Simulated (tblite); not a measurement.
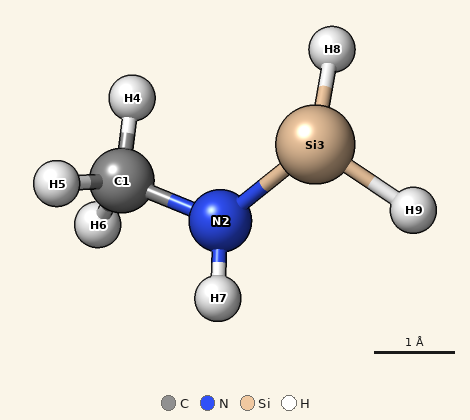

Fig. 1: The input geometry (ball-and-stick view, seen at a tilt; atoms are numbered from 1 in the order of the input).

Energy and gradient calculation, with input and output: CH₆NSi

The run: energy and gradient calculation of CH₆NSi, multiplicity 4, SMILES CN[SiH2]. Method and program: GFN1-xTB, U-SCC (tblite 0.8.0).

The geometry is that of the parent species in another charge or spin state. The geometry comes from this level: PBE0-D4/def2-TZVP.

**Input (calc.py)**
```python
import json
import numpy as np
from tblite.interface import Calculator
from tblite.interface import symbols_to_numbers

symbols = list(map(str, np.loadtxt("input.xyz", skiprows=2, usecols=0, dtype=str, ndmin=1)))
numbers = np.array(symbols_to_numbers(symbols))
positions = np.loadtxt("input.xyz", skiprows=2, usecols=(1, 2, 3), ndmin=2) / 0.5291772

calc = Calculator("GFN1-xTB", numbers, positions, charge=0, uhf=3)
calc.set("accuracy", 0.1)
calc.add("spin-polarization", 1.0)
result = calc.singlepoint()

print(f"Total energy: {result.get('energy') * 627.5095:.8f} kcal/mol")
eps = np.atleast_2d(result.get("orbital-energies")) * 27.211386
occ = np.atleast_2d(result.get("orbital-occupations"))
filled = occ.sum(axis=0) if eps.shape[0] == 1 else occ[0]
homo = np.nonzero(filled > 0.5)[0].max()
print("  MO   occupation   energy/eV")
for i in range(max(0, homo - 4), min(eps.shape[1], homo + 5)):
    print(f"{i + 1:4d} {filled[i]:10.4f} {eps[0, i]:12.4f}")
mu = result.get("dipole") * 2.541746
print(f"dipole: {np.linalg.norm(mu):.4f} D, components " + " ".join(f"{c:.4f}" for c in mu))
q = result.get("charges")
g = result.get("gradient")
print("atom     charge      dE/dx        dE/dy        dE/dz   (Eh/bohr)")
for i, s in enumerate(symbols):
    print(f"{s:<2}{i + 1:<3} {q[i]:9.4f} {g[i, 0]:12.7f} {g[i, 1]:12.7f} {g[i, 2]:12.7f}")
print(f"gradient norm {np.linalg.norm(g):.6f} Eh/bohr")
out = {k: np.asarray(result.get(k)).tolist() for k in ("energy", "gradient", "charges", "dipole", "orbital-energies", "orbital-occupations")}
out.update(symbols=symbols, positions=(positions * 0.529177210903).tolist())
json.dump(out, open("results.json", "w"))
```

**File input.xyz**
```
9

C     -0.456800     0.543200    -0.985800
N      0.351000     0.374300     0.200700
Si     0.668300    -1.140200     0.954400
H     -1.199800    -0.255900    -1.036400
H      0.125800     0.513900    -1.914600
H     -1.000400     1.492200    -0.954800
H      1.016700     1.117900     0.345800
H     -0.640500    -1.855800     1.066000
H      1.224200    -0.836000     2.307600
```

Launched with:
```bash
python calc.py
```

**The program's output**
```
------------------------------------------------------------
  cycle        total energy    energy error   density error
------------------------------------------------------------
      1     -10.05749669935  -1.0162289E+01   3.9113646E-01
      2     -9.933052320258   1.2444438E-01   2.8776981E-01
      3     -10.02992464744  -9.6872327E-02   2.0630521E-01
      4     -10.06156091943  -3.1636272E-02   1.2433510E-01
      5     -10.08887505640  -2.7314137E-02   9.9331961E-02
      6     -10.08287540673   5.9996497E-03   1.1207412E-01
      7     -10.10004104074  -1.7165634E-02   6.5035425E-02
      8     -10.02807480028   7.1966240E-02   1.8589306E-01
      9     -10.01984451329   8.2302870E-03   1.9365373E-01
     10     -10.02735100383  -7.5064905E-03   1.8411308E-01
     11     -10.04937192113  -2.2020917E-02   1.5648972E-01
     12     -10.10732856894  -5.7956648E-02   4.1495918E-02
     13     -10.11115737264  -3.8288037E-03   1.3933553E-02
     14     -10.11164412495  -4.8675232E-04   1.2975080E-03
     15     -10.11127674031   3.6738464E-04   1.2296943E-02
     16     -10.11163954648  -3.6280618E-04   1.8540144E-03
     17     -10.11151246841   1.2707807E-04   7.4434143E-03
     18     -10.11158206571  -6.9597305E-05   5.1577031E-03
     19     -10.11161870306  -3.6637345E-05   3.3398490E-03
     20     -10.11164333887  -2.4635812E-05   8.7276431E-04
     21     -10.11164412559  -7.8671627E-07   6.3520000E-04
     22     -10.11164474735  -6.2176000E-07   3.8509015E-04
     23     -10.11164510556  -3.5821076E-07   3.5924232E-05
     24     -10.11164510647  -9.0880548E-10   2.8836679E-05
     25     -10.11164510842  -1.9536781E-09   3.2301461E-06
     26     -10.11164510833   9.4061647E-11   6.9716252E-06
     27     -10.11164510844  -1.1478996E-10   7.5438719E-07
------------------------------------------------------------

 total:                                   0.017 sec
Total energy: -6345.15336618 kcal/mol
  MO   occupation   energy/eV
   7     1.0000     -13.7503
   8     1.0000     -12.6968
   9     1.0000     -12.6632
  10     1.0000      -8.8560
  11     1.0000      -5.3017
  12     0.0000      -4.7704
  13     0.0000      -4.0017
  14     0.0000      -3.5216
  15     0.0000      -3.1600
dipole: 6.4943 D, components -0.9093 5.7368 -2.9048
atom     charge      dE/dx        dE/dy        dE/dz   (Eh/bohr)
C 1      0.0712    0.0045829   -0.0041411   -0.0070834
N 2     -0.1792    0.0241260   -0.0678679    0.0427070
Si3     -0.1388   -0.0216924    0.1009010   -0.0384538
H 4      0.0140   -0.0013403    0.0053320   -0.0017385
H 5      0.0401   -0.0039674   -0.0011973   -0.0053869
H 6      0.0356   -0.0044251   -0.0006648   -0.0000178
H 7      0.1777   -0.0005828   -0.0090796    0.0001579
H 8     -0.0130   -0.0032083   -0.0139062    0.0010209
H 9     -0.0074    0.0065074   -0.0093761    0.0087946
gradient norm 0.140802 Eh/bohr
```

**Key numbers**

```csv
quantity,value
outcome,converged
total energy,−10.111645 hartree
basis functions,29
largest force,5.663 eV/Å
dipole moment,6.49 D
hardware,"1 thread of Intel Xeon @ 2.70GHz, 189 GiB of memory available, shared host"
peak memory,0.068 GiB
```

The tblite run behind this (9 atoms in its input) took 0.21 s on one thread of Intel Xeon at 2.7 GHz. The machine was shared with other jobs.
